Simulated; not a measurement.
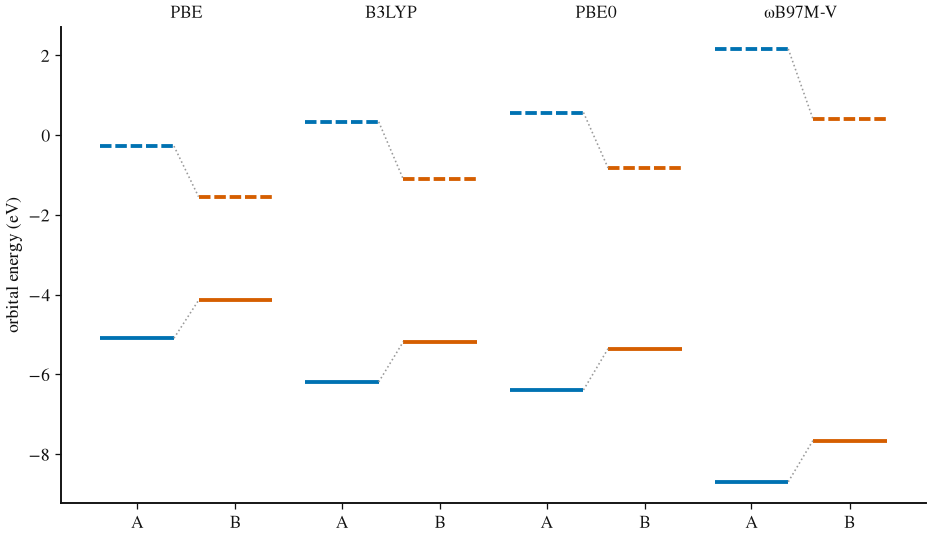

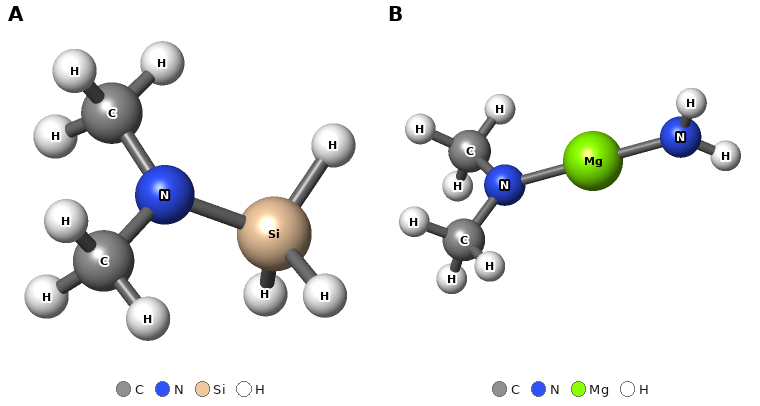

One change: A, C₂H₉NSi (SMILES CN(C)[SiH3]), becomes B, C₂H₈MgN₂ (SMILES C[N](C)[Mg][NH2]). SiH₃ on N is replaced by MgNH₂ (bound through Mg). HOMO (solid) and LUMO (dashed) computed in def2-TZVPP at PBE0-D4/def2-TZVP geometries, both minima by their frequencies, gas phase. Empty levels above zero depend strongly on the basis.

Q: What does the change do to HOMO and LUMO?

A: PBE: the HOMO rises by 0.95 eV, the LUMO falls by 1.27 eV, and the separation goes from 4.82 to 2.60 eV. B3LYP: the HOMO rises by 1.01 eV, the LUMO falls by 1.44 eV, and the separation goes from 6.52 to 4.07 eV. PBE0: the HOMO rises by 1.04 eV, the LUMO falls by 1.39 eV, and the separation goes from 6.96 to 4.53 eV. ωB97M-V: the HOMO rises by 1.03 eV, the LUMO falls by 1.75 eV, and the separation goes from 10.85 to 8.08 eV.

Q: Do the functionals agree on the effect?

A: They agree on the direction for both levels; the HOMO shift lies between 0.95 and 1.04 eV and the LUMO shift between −1.75 and −1.27 eV, while the separations themselves differ by up to 6.0 eV between functionals.

Known limits of this run: one conformer of each flexible molecule.
